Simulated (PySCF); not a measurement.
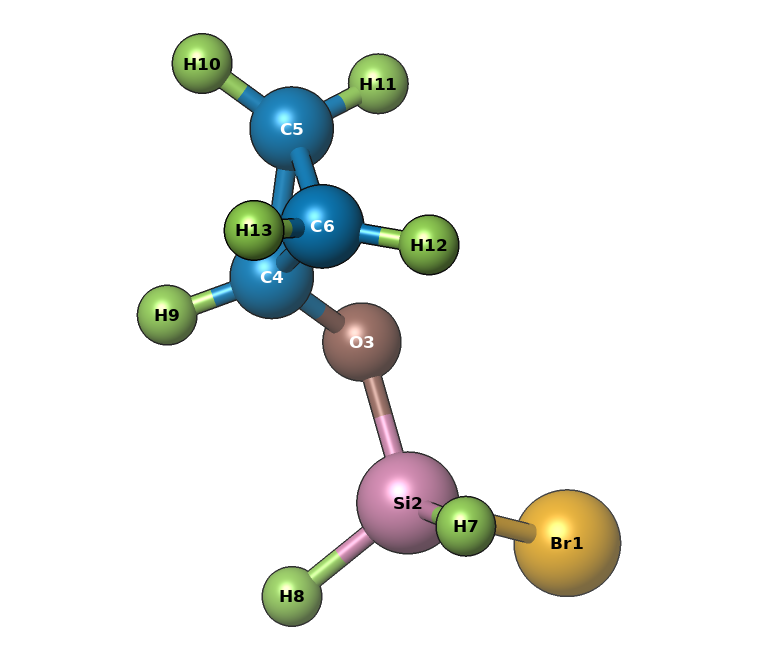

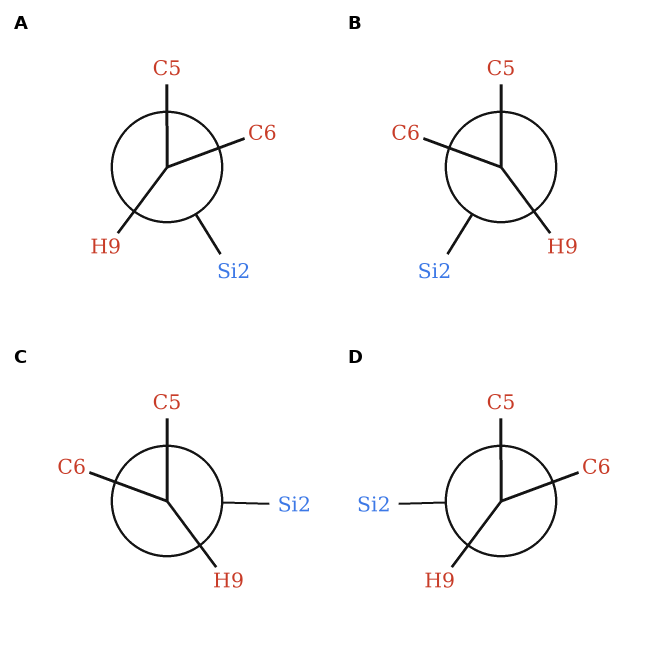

Distant atoms are faded towards the background colour. Bonds that would overlap in a projection are set slightly apart. The geometry was computed by an optimisation with PBE0-D3(BJ)/def2-SVP. No frequency run is at hand to confirm it as a minimum.

Which Newman projection shows the view along C4–O3, with C4 in front?

A. The torsion angle C5–C4–O3–Si2 is 148°, anticlinal.

Time and hardware: the PBE0-D3(BJ)/def2-SVP geometry optimisation behind this (13 atoms in its input) took 2.2 min on one thread (processor not recorded).
